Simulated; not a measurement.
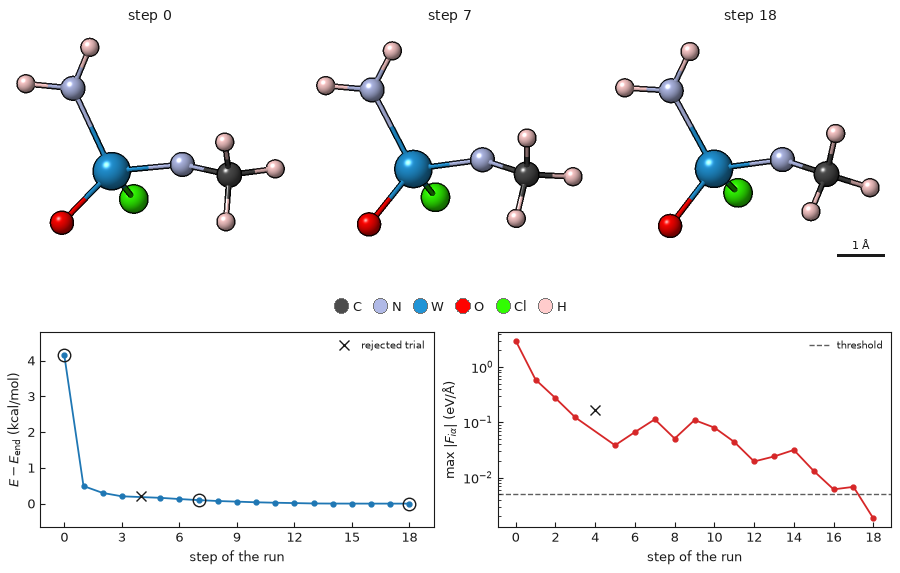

Frames of a relaxation of CH5ClN2OW, marked on the history of the run. The picture is a ball-and-stick view, seen at a tilt.

The start comes from GFN2-xTB.

The calculation used an electronic-structure code, RKS PBE0-D4/def2-TZVP.

Input
```yaml
crystal:
  periodic: [false, false, false]
  atoms:
    - {symbol: C, position_ang: [-0.592730, -1.129510, 1.707350]}
    - {symbol: N, position_ang: [-0.407540, -0.207510, 0.644800]}
    - {symbol: W, position_ang: [0.329840, 1.038470, -0.397470]}
    - {symbol: N, position_ang: [0.450680, 0.236170, -2.209100]}
    - {symbol: O, position_ang: [1.876400, 1.513140, 0.084850]}
    - {symbol: Cl, position_ang: [-1.003060, 2.812360, -0.388590]}
    - {symbol: H, position_ang: [-1.647290, -1.181830, 2.005780]}
    - {symbol: H, position_ang: [-0.278660, -2.133310, 1.398300]}
    - {symbol: H, position_ang: [0.005020, -0.835680, 2.582140]}
    - {symbol: H, position_ang: [1.179720, 0.541260, -2.866000]}
    - {symbol: H, position_ang: [0.087630, -0.653560, -2.562060]}
basis:
  gaussian: {orbitals: def2-TZVP}
hamiltonian: {xc: pbe0, dispersion: d4}
relax: {f_tol: 0.005, max_steps: 150}
```

Launched with:
```bash
dft run in.yaml --threads 4 --pin off --events-out ev --progress --plain --max-ram 11315MiB
```

What happens along the run?

Answer. H9 moves most after the best rigid fit: 0.46 Å. By element the largest moves are H 0.46 Å, Cl 0.21 Å, O 0.19 Å, N 0.11 Å, W 0.08 Å, C 0.06 Å. Near-neighbour distances that change, for instance: W3–Cl6 2.219 → 2.295 Å, W3–N4 1.985 → 1.940 Å, N2–W3 1.784 → 1.745 Å, W3–O5 1.688 → 1.708 Å. Bond angles that change, for instance: C1–N2–W3 161.0° → 155.5°, W3–N4–H11 130.1° → 125.0°, H10–N4–H11 106.8° → 111.3°. Among other motions, groups turn about C1–N2 by about 30°. After 17 accepted moves (18 points after the start) the energy has fallen by 4.14 kcal/mol. The largest force component goes from 3 to 0.0018 eV/Å. The line search rejected the trial step at point 4 of the run, counted from 0. From step 0 to 7: H9 moves most (0.23 Å), energy −4.05 kcal/mol. From step 7 to 18: H atoms move most (0.25 Å), energy −0.10 kcal/mol.

The PBE0-D4/def2-TZVP relaxation behind this (11 atoms in its input) took 1.9 min of wall time on 4 threads of Arm Neoverse V2. The host was shared with other jobs. The program was a development build.
